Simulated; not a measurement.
# Bands, cutoff and cost in G0W0 for Hf2CO2/Hf2CO2 (MXene multilayer)

How do accuracy and time trade against each other in G0W0 on Hf2CO2/Hf2CO2 (MXene multilayer)?

Method: G0W0 on PBE, plane waves, PAW.

## (1) Starting point

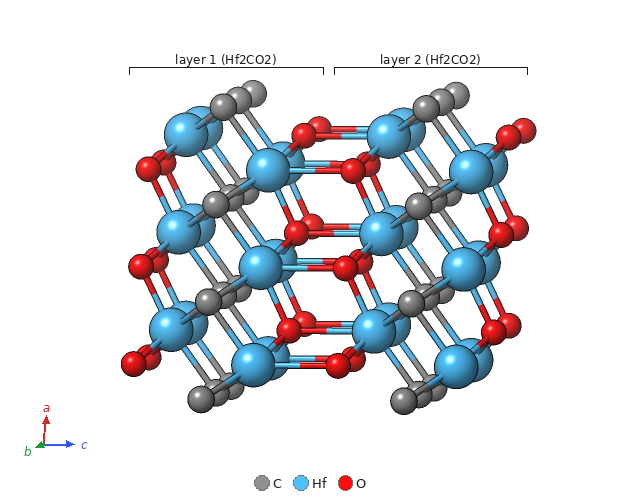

The starting structure, seen from the side, with the c axis across the page (carbon grey, hafnium blue, oxygen red). 3×2×1 cells are drawn. Some periodic images of atoms are drawn too.

The cell holds 10 atoms: 2 C, 4 Hf and 4 O. Cell: a = 3.298 Å, b = 3.298 Å, c = 44.800 Å, α = 90.0°, β = 90.0°, γ = 120.0°. Regions: layer 1 (Hf2CO2), 5 atoms (1 C, 2 Hf and 2 O); layer 2 (Hf2CO2), 5 atoms (1 C, 2 Hf and 2 O). Vacuum lies along c.

The structure was relaxed with PBE-D3(BJ). The runs that relaxed it are not among those shown. Spin-orbit coupling is left out unless a step names it. The default PAW set here is soft_2. Its files were made with PBE. The Coulomb interaction is cut off across the vacuum.

## (2) 119 empty bands, screening to 25 eV

G0W0 replaces the xc potential by the self-energy, built once from these orbitals. Only a window of levels is corrected, while the sums run over the empty bands that the input names.

Input file input.yaml:

```yaml
crystal:
  lattice:
    - [3.2976066903, 0.0, 0.0]
    - [-1.6488033452, 2.8558111655, 0.0]
    - [0.0, 0.0, 44.8]
  atoms:
    - { symbol: C, position: [0.0, 0.0, 0.4307675637] }
    - { symbol: Hf, position: [0.3333333333, 0.6666666667, 0.4614024845] }
    - { symbol: Hf, position: [0.6666666667, 0.3333333333, 0.4001928787] }
    - { symbol: O, position: [0.6666666667, 0.3333333333, 0.4808278498] }
    - { symbol: O, position: [0.3333333333, 0.6666666667, 0.379651589] }
    - { symbol: C, position: [0.0, 0.0, 0.5692324363] }
    - { symbol: Hf, position: [0.3333333333, 0.6666666667, 0.5998071213] }
    - { symbol: Hf, position: [0.6666666667, 0.3333333333, 0.5385975155] }
    - { symbol: O, position: [0.6666666667, 0.3333333333, 0.620348411] }
    - { symbol: O, position: [0.3333333333, 0.6666666667, 0.5191721502] }
  periodic: [true, true, false]
kpoints:
  mp_grid: { grid: [6, 6, 1] }
hamiltonian:
  xc: pbe
scf:
  occupations: { method: fixed }
gw:
  n_empty_bands: 119
  ecut_chi: 25
  qp_bands: [v3, c3]
  qp_kpoints: band_edges
  screening: { model: contour_deformation }
```

The run is started by

```bash
> dft run input.yaml --threads 4 --pin off --max-ram 17510MiB --backend cpu --events-out ev --progress --plain --runs-dir out
```

Numbers of over 12 decimals in the logs are rounded to 6 here.

What it wrote:

```text
Engine: dft, aarch64-unknown-linux-gnu
Pseudopotentials: kind: paw
Pseudopotential: C, paw, valence charge 4, recommended cutoff 420 eV (normal), C.paw
Pseudopotential: Hf, paw, valence charge 26, recommended cutoff 420 eV (normal), Hf.paw
Pseudopotential: O, paw, valence charge 6, recommended cutoff 420 eV (normal), O.paw
Functional definition: PBE
  parameter kappa = 0.804
  parameter beta = 0.066725
  exchange = pbe_x(kappa = kappa, mu = beta*pi^2/3)
  correlation = pbe_c(beta = beta)
Crystal: 10 atoms, lattice volume = 421.897 Å³
Basis set: ecut = 420 eV, 8393 PW (Γ)
Bands: 82, of which v1, the nominal top of the filled ones, is band 68 counted from 1 (67 counted from 0)
Symmetry: 12 space group operations
Space group: P-3m1 (ITA 164), of the structure as read, at distance tolerance 7.5e-5 Å
k-points: 7 of 36
Non-local potential: C, projectors of the file, l = 0: 2, l = 1: 2, l = 2: 1
Non-local potential: Hf, projectors of the file, l = 0: 3, l = 1: 2, l = 2: 2, l = 3: 3
Non-local potential: O, projectors of the file, l = 0: 2, l = 1: 2, l = 2: 1
PAW form: soft (Blöchl's): semilocal exchange-correlation on the pseudo side does not see the compensation charge
PAW one-centre angular grid: C, 110 points (default); XC on 64 Gauss nodes
PAW one-centre angular grid: Hf, 590 points (default); XC on 64 Gauss nodes
PAW one-centre angular grid: O, 110 points (default); XC on 64 Gauss nodes
Initial density: superposition of atomic densities (neutral atoms: chi_scale 0, normalization atom), corrected by the library's trained network
Initial wavefunctions: pseudopotential atomic-orbital guess
Functional: x = pbe(κ = 0.804, μ = 0.219515), c = pbe(β = 0.066725)
SCF iter   1: F=—  HF=-65669.766272 eV  |F-HF|=—  |Δ(HF+E_count)|=         —  Δρ=3.80e-3  dr2=2.05e-1  ethr=1.77e-3  ⟨swp⟩=6.0  Hψ=2769  notcnv=0  defer=84
preconditioner: auto → Resta (q_TF=auto, 2.259 Å⁻¹)  ε∞=2.3  [insulator: Δε(μ)=0.855 eV  Ē_g=17.638 eV  n_scr=74 (ndim 8)  ℏωp=20.5 eV  f_vac=0.705  ε∞_Penn≈2.3  vacuum switching on, ρ_ref=2.3e-2 e/Å³]
SCF iter   2: F=—  HF=-65669.755100 eV  |F-HF|=—  |Δ(HF+E_count)|=   1.12e-2  Δρ=3.37e-3  dr2=1.62e-1  ethr=1.50e-4  ⟨swp⟩=3.4  Hψ=1157  notcnv=0  defer=84
SCF iter   3: F=—  HF=-65669.737094 eV  |F-HF|=—  |Δ(HF+E_count)|=   1.80e-2  Δρ=1.17e-3  dr2=7.93e-3  ethr=1.19e-4  ⟨swp⟩=3.4  Hψ=711  notcnv=0  defer=84
SCF iter   4: F=—  HF=-65669.737396 eV  |F-HF|=—  |Δ(HF+E_count)|=   3.02e-4  Δρ=5.80e-4  dr2=1.86e-3  ethr=5.83e-6  ⟨swp⟩=3.3  Hψ=1375  notcnv=0  defer=84
SCF iter   5: F=—  HF=-65669.737343 eV  |F-HF|=—  |Δ(HF+E_count)|=   5.25e-5  Δρ=1.93e-4  dr2=9.96e-5  ethr=1.37e-6  ⟨swp⟩=3.1  Hψ=1112  notcnv=0  defer=84
SCF iter   6: F=—  HF=-65669.737376 eV  |F-HF|=—  |Δ(HF+E_count)|=   3.28e-5  Δρ=6.93e-5  dr2=1.28e-5  ethr=7.32e-8  ⟨swp⟩=3.1  Hψ=1332  notcnv=0  defer=84
SCF iter   7: F=—  HF=-65669.737380 eV  |F-HF|=—  |Δ(HF+E_count)|=   3.70e-6  Δρ=3.15e-5  dr2=4.26e-6  ethr=9.44e-9  ⟨swp⟩=3.1  Hψ=1298  notcnv=0  defer=84
SCF iter   8: F=—  HF=-65669.737379 eV  |F-HF|=—  |Δ(HF+E_count)|=   7.29e-7  Δρ=1.17e-5  dr2=3.43e-7  ethr=3.13e-9  ⟨swp⟩=3.0  Hψ=1228  notcnv=0  defer=84
SCF iter   9: F=-65669.737379 eV  HF=-65669.737379 eV  |F-HF|=1.60e-8  |Δ(HF+E_count)|=   1.49e-7  Δρ=4.02e-6  dr2=4.53e-8  ethr=7.35e-11  ⟨swp⟩=20.9  Hψ=3606  notcnv=0
SCF 1 converged in 9 iterations: F = -65669.737379 eV  dr2 = 4.53e-8
  greatest PAW one-centre occupation: 0.999 electrons in one spin orbital (limit 2), on the Hf atom at site 7 (counted from 0), in its partial waves of l = 0
NSCF: frozen V_eff on 7 k-points
G₀W₀ screening: q 1/7
[... further progress lines ...]
SCF converged after 9 iterations
Free energy (F): -65669.737379 eV
Harris-Foulkes:  -65669.737379 eV  (|F-HF|=1.60e-8)
Internal energy: -65669.737379 eV  (E = F + TS)
E sigma→0 (E₀):  -65669.737379 eV
Fermi energy:    -5.294232 eV
--- Per-component energies (eV) ---
  E_band       = -2926.253189
  E_kinetic    = 2565.911796
  E_local      = -1298129.242177  (includes V_loc(G=0)·N_el)
  E_nonlocal   = -4728.192944
  E_hartree    = 646693.679354
  E_xc         = -1592.803735
  E_vxc        = -1562.543499  (∫ρ·V_xc dr)
  E_paw        = -28539.662690  (= ΣΔE_a)
  E_vpaw       = 5540.467396  (= ΣTr[D̂ρ^β])
  E_aug_tail   = 0.009840  (compensation charges beyond the density's cutoff)
  E_ewald      = 618060.563177
  E_smearing   = -0.000000  (= −TS)
  E_closure    = -0.000000  (closes the sum)
  Σ components = -65669.737379   (vs F -65669.737379, Δ=0.00e0)
--- Band table (eV; the first three rows and the last of 7) ---
  k-point 0: bands = [... 64 lower, -5.3391, -5.3391, -5.2942, -5.2942, -3.1944, -3.1944, -3.0417, -3.0417, ... 10 higher]
  k-point 1: bands = [... 64 lower, -6.3337, -6.1811, -6.0911, -5.9589, -3.5706, -3.4112, -2.3252, -2.2973, ... 10 higher]
  k-point 2: bands = [... 64 lower, -6.8274, -6.5565, -6.5148, -6.4928, -4.2090, -3.7582, -1.7406, -1.5128, ... 10 higher]
  k-point 6: bands = [... 64 lower, -7.7311, -7.7081, -7.6769, -7.6769, -2.9157, -2.7856, -1.8428, -1.8428, ... 10 higher]
  ° read free of the cell's end (the report's vacuum.weakly_bound_levels)
--- G₀W₀: contour deformation, 7 samples at zero and on the imaginary axis and 2 off it, 36 q-points, 119 empty bands' worth ---
  eigenvalues of the whole cell's RPA ε∞ on this k-mesh (on a slab, of 1 + 4πα/V) = 1.2390, 4.4539, 4.4539; static W/v taken at q = 0 is 0.386266
  gw.qp_kpoints: band_edges: 6 of 7 stored k-points solved, in 1 pass; an edge of the gap read off the rows below is read off those points alone
    valence top: of the k-points left out ik 5 came nearest to being solved in a further pass, in band 68 (counted from 1, as in the quasiparticle table): it holds the edge there only if its correction is more favourable than any solved in that band by at least 1.565 eV; those differ by 0.439 eV
    conduction bottom: of the k-points left out ik 5 came nearest to being solved in a further pass, in band 69 (counted from 1, as in the quasiparticle table): it holds the edge there only if its correction is more favourable than any solved in that band by at least 1.044 eV; those differ by 0.294 eV
    ik  band        ε_KS         Σx   Σc(E_QP)       V_xc       Z   E_QP_lin       E_QP  E_QP is
     0    66     -5.3391   -19.5820     2.4268   -17.5149  0.7681    -4.9819    -4.9794  root
     0    67     -5.2942   -19.6954     2.4440   -17.6128  0.7686    -4.9354    -4.9328  root
     0    68     -5.2942   -19.6954     2.4440   -17.6128  0.7686    -4.9354    -4.9328  root
     0    69     -3.1944   -11.5332    -3.9260   -16.6878  0.7753    -1.9135    -1.9658  root
     0    70     -3.1944   -11.5332    -3.9260   -16.6878  0.7753    -1.9135    -1.9658  root
     0    71     -3.0417   -11.7178    -3.9530   -16.9164  0.7728    -1.7388    -1.7961  root
     1    66     -6.1811   -21.5022     3.1950   -18.3666  0.7603    -6.1217    -6.1216  root
     1    67     -6.0911   -18.6170     2.3392   -16.6068  0.7628    -5.7645    -5.7621  root
     1    68     -5.9589   -18.8979     2.3650   -16.8701  0.7644    -5.6241    -5.6217  root
     1    69     -3.5706   -11.6991    -3.6548   -16.4496  0.7769    -2.4366    -2.4750  root
     1    70     -3.4112   -11.9920    -3.5918   -16.6668  0.7750    -2.2896    -2.3282  root
     1    71     -2.3252   -11.9442    -4.1480   -17.3649  0.7643    -0.9858    -1.0525  root
     2    66     -6.5565   -18.8010     2.6728   -16.4160  0.7571    -6.2707    -6.2687  root
     2    67     -6.5148   -20.8943     3.1694   -17.8331  0.7574    -6.4068    -6.4065  root
     2    68     -6.4928   -18.9462     2.6799   -16.5532  0.7582    -6.2080    -6.2059  root
     2    69     -4.2090   -12.1840    -3.2139   -16.3813  0.7795    -3.1987    -3.2256  root
     2    70     -3.7582   -12.9320    -3.1648   -17.1001  0.7732    -2.7235    -2.7550  root
     2    71     -1.7406   -11.0947    -4.4817   -16.8199  0.7534    -0.4510    -0.4972  root
     3    66     -6.6346   -21.1441     3.3035   -17.9348  0.7554    -6.5406    -6.5403  root
     3    67     -6.5187   -19.2907     2.8319   -16.7227  0.7573    -6.2564    -6.2547  root
     3    68     -6.5126   -19.5025     2.8705   -16.8802  0.7577    -6.2659    -6.2645  root
     3    69     -4.5265   -12.2795    -3.0446   -16.2582  0.7807    -3.5699    -3.5923  root
     3    70     -3.9158   -13.1037    -3.0622   -17.1417  0.7728    -2.9099    -2.9400  root
     3    71     -1.8000   -11.1600    -4.5138   -16.9244  0.7513    -0.5056    -0.5493  root
[...]
4    70     -3.2598   -12.0152    -3.7048   -16.8551  0.7723    -2.0795    -2.1247  root
     4    71     -2.3389   -12.3889    -3.8270   -17.4277  0.7612    -1.0725    -1.1272  root
     6    66     -7.7081   -18.6827     3.2784   -15.6074  0.7363    -7.5063    -7.5050  root
     6    67     -7.6769   -21.7932     3.7986   -17.9170  0.7309    -7.7546    -7.7544  root
     6    68     -7.6769   -21.7932     3.7986   -17.9170  0.7309    -7.7546    -7.7544  root
     6    69     -2.9157   -11.9168    -4.0532   -17.1407  0.7706    -1.6943    -1.7449  root
     6    70     -2.7856   -11.9079    -4.1445   -17.2563  0.7675    -1.5242    -1.5817  root
     6    71     -1.8428   -10.7931    -4.4086   -16.4431  0.7553    -0.5342    -0.6014  root
```

It took 75 s on 4 threads of Arm Neoverse V2, shared host; peak memory 1.4 GiB.

This step gave:

```
bands summed                                 : 187
plane waves in the screening matrix          : 151
q-points in the mesh                         : 36
G0W0 gap on the mesh                         : 1.341 eV
k of the valence top                         : 0, 0, 0
k of the conduction bottom                   : 0, -0.5, 0
starting gap on the mesh                     : 0.7678 eV
Z at the valence top                         : 0.7686
Z at the conduction bottom                   : 0.7807
least direct G0W0 gap on the computed points : 2.662 eV
```

The gap on the mesh goes from 0.77 eV to 1.34 eV, a correction of +0.57 eV. Between the two edge states, bare exchange in place of the xc potential would open the gap by 6.06 eV, and correlation takes back 5.49 eV.

## (3) 289 empty bands, screening to 45 eV

Bands and screening cutoff are moved together, since each hides the error of the other.

input.yaml, as its differences from that of step 2:

```diff
@@ -23,5 +23,6 @@
   occupations: { method: fixed }
+  convergence: { dr2_threshold: 1.0e-10 }
 gw:
-  n_empty_bands: 119
-  ecut_chi: 25
+  n_empty_bands: 289
+  ecut_chi: 45.0
   qp_bands: [v3, c3]
```

What it wrote:

```text
[...]
Crystal: 10 atoms, lattice volume = 421.897 Å³
Basis set: ecut = 420 eV, 8393 PW (Γ)
Bands: 82, of which v1, the nominal top of the filled ones, is band 68 counted from 1 (67 counted from 0)
[... 1 set-up line as in the run before ...]
[...]
k-points: 7 of 36
[...]
SCF iter   1: F=—  HF=-65669.766272 eV  |F-HF|=—  |Δ(HF+E_count)|=         —  Δρ=3.80e-3  dr2=2.05e-1  ethr=1.77e-3  ⟨swp⟩=6.0  Hψ=2769  notcnv=0  defer=84
[...]
SCF iter  13: F=-65669.737379 eV  HF=-65669.737379 eV  |F-HF|=2.04e-10  |Δ(HF+E_count)|=  3.06e-10  Δρ=9.59e-8  dr2=5.29e-11  ethr=1.00e-12  ⟨swp⟩=20.9  Hψ=3505  notcnv=0
SCF 1 converged in 13 iterations: F = -65669.737379 eV  dr2 = 5.29e-11
[...]
NSCF: frozen V_eff on 7 k-points
G₀W₀ screening: q 1/7
[... further progress lines ...]
SCF converged after 13 iterations
Free energy (F): -65669.737379 eV
[...]
Internal energy: -65669.737379 eV  (E = F + TS)
E sigma→0 (E₀):  -65669.737379 eV
Fermi energy:    -5.293985 eV
[...]
--- Band table (eV; the first three rows and the last of 7) ---
  k-point 0: bands = [... 64 lower, -5.3388, -5.3388, -5.2940, -5.2940, -3.1941, -3.1941, -3.0415, -3.0415, ... 10 higher]
  k-point 1: bands = [... 64 lower, -6.3335, -6.1808, -6.0909, -5.9587, -3.5703, -3.4110, -2.3249, -2.2970, ... 10 higher]
  k-point 2: bands = [... 64 lower, -6.8272, -6.5562, -6.5145, -6.4926, -4.2087, -3.7580, -1.7404, -1.5125, ... 10 higher]
  k-point 6: bands = [... 64 lower, -7.7308, -7.7078, -7.6767, -7.6767, -2.9155, -2.7853, -1.8426, -1.8426, ... 10 higher]
  ° read free of the cell's end (the report's vacuum.weakly_bound_levels)
[...]
bands read: the sum over 357 bands ends inside a degenerate multiplet in 1 slot, whose members it reads at an even weight; the widest, k=6: bands 357 to 358 (counted from 1) at 1/2 each
[...]
0    66     -5.3388   -19.5820     2.2118   -17.5149  0.7545    -5.1946    -5.1942  root
     0    67     -5.2940   -19.6954     2.2327   -17.6128  0.7548    -5.1443    -5.1439  root
     0    68     -5.2940   -19.6954     2.2327   -17.6128  0.7548    -5.1443    -5.1439  root
     0    69     -3.1941   -11.5332    -4.2483   -16.6878  0.7696    -2.2627    -2.2878  root
     0    70     -3.1941   -11.5332    -4.2483   -16.6878  0.7696    -2.2627    -2.2878  root
     0    71     -3.0415   -11.7178    -4.2691   -16.9164  0.7668    -2.0840    -2.1119  root
     1    66     -6.1808   -21.5022     3.1172   -18.3666  0.7461    -6.1993    -6.1992  root
     1    67     -6.0909   -18.6170     2.0796   -16.6068  0.7514    -6.0216    -6.0215  root
[...]
6    68     -7.6767   -21.7931     3.7489   -17.9170  0.7178    -7.8044    -7.8040  root
     6    69     -2.9155   -11.9167    -4.2835   -17.1407  0.7633    -1.9455    -1.9750  root
     6    70     -2.7853   -11.9079    -4.3919   -17.2563  0.7605    -1.7958    -1.8288  root
     6    71     -1.8426   -10.7931    -4.7155   -16.4431  0.7493    -0.8744    -0.9081  root
```

Elapsed: 2.8 min, on 4 threads; peak memory 2.5 GiB; 11 min of CPU time.

Numbers from this step:

* bands summed: 357
* plane waves in the screening matrix: 271
* q-points in the mesh: 36
* G0W0 gap on the mesh: 1.345 eV
* k of the valence top: 0, 0, 0
* k of the conduction bottom: 0, -0.5, 0
* starting gap on the mesh: 0.7678 eV
* Z at the valence top: 0.7548
* Z at the conduction bottom: 0.7725
* least direct G0W0 gap on the computed points: 2.704 eV

Against the run with 6×6×1 mesh, 119 empty bands, screening to 25 eV, the gap moves by +0.005 eV.

## (4) Side by side

Times are wall times on 4 threads of Arm Neoverse V2, shared host, good to a factor of about two.

| mesh | files | frequency | bands summed | cutoff (eV) | start (eV) | G0W0 (eV) | time | host memory (GiB) |
| --- | --- | --- | --- | --- | --- | --- | --- | --- |
| 6×6×1 | default PAW | contour deformation | 187 | 25 | 0.768 | 1.341 | 75 s | 1.4 |
| 6×6×1 | default PAW | contour deformation | 357 | 45 | 0.768 | 1.345 | 2.8 min | 2.5 |

The parts of the quasiparticle energy at the two band edges (eV; QP = start + Σx + Σc − Vxc):

| run | edge | start | Σx | Σc | Vxc | Z | QP |
| --- | --- | --- | --- | --- | --- | --- | --- |
| 187 bands | valence top | -5.29 | -19.70 | 2.44 | -17.61 | 0.77 | -4.93 |
| 187 bands | conduction bottom | -4.53 | -12.28 | -3.04 | -16.26 | 0.78 | -3.59 |
| 357 bands | valence top | -5.29 | -19.70 | 2.23 | -17.61 | 0.75 | -5.14 |
| 357 bands | conduction bottom | -4.53 | -12.28 | -3.25 | -16.26 | 0.77 | -3.80 |

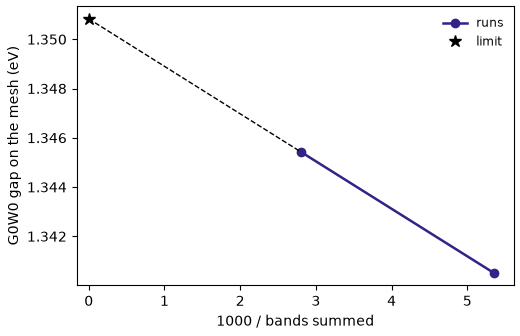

The gap against one over the number of bands; the dashed line carries the two highest rungs to the limit.

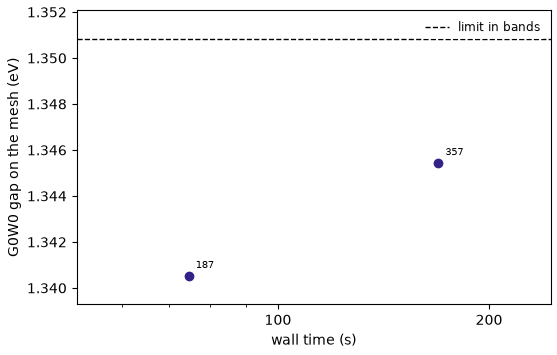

Result against wall time.

## (5) What came out

| Quantity | Value |
| --- | --- |
| 187 bands, 25 eV | 1.341 eV |
| 357 bands, 45 eV | 1.345 eV |
| estimated limit in bands and cutoff | 1.35 eV |
| mesh and start | 6×6×1, PBE |

A line in one over the bands through the two rungs gives 1.35 eV, +0.01 eV from the top rung; with two points alone it is an unchecked estimate. The rungs stand 0.01 eV (187 bands) and 0.01 eV (357 bands) from it. From 187 to 357 bands the gap moves by +0.005 eV while the time grows 2.3-fold. Σc changes by −0.21 eV at the valence top and −0.21 eV at the conduction bottom, so the levels themselves move more than the gap between them. The mesh in the plane is coarse for a sheet; gap and any exciton binding can still move on denser ones. The many-body steps are scalar-relativistic: spin-orbit coupling is not in them.

[Paths, hosts, dates, memory and timing lines, banners, echoed tables and standing remarks are left out of the program output.]

[Logs are printed without paths, hosts, clocks, repeated set-up lines and the standing remarks that a program may print on its own settings, such as how far it seeks lower states.]

[Runs of the session that timed out or met a known fault of the program may be left out.]

[Cells called generated may have been cut or substituted from an entry of the Crystallography Open Database or the Materials Project.]

[Hosts, paths, dates, database ids (printed as entryN), source tags and the programs' standing remarks are cut or masked in the printed files.]
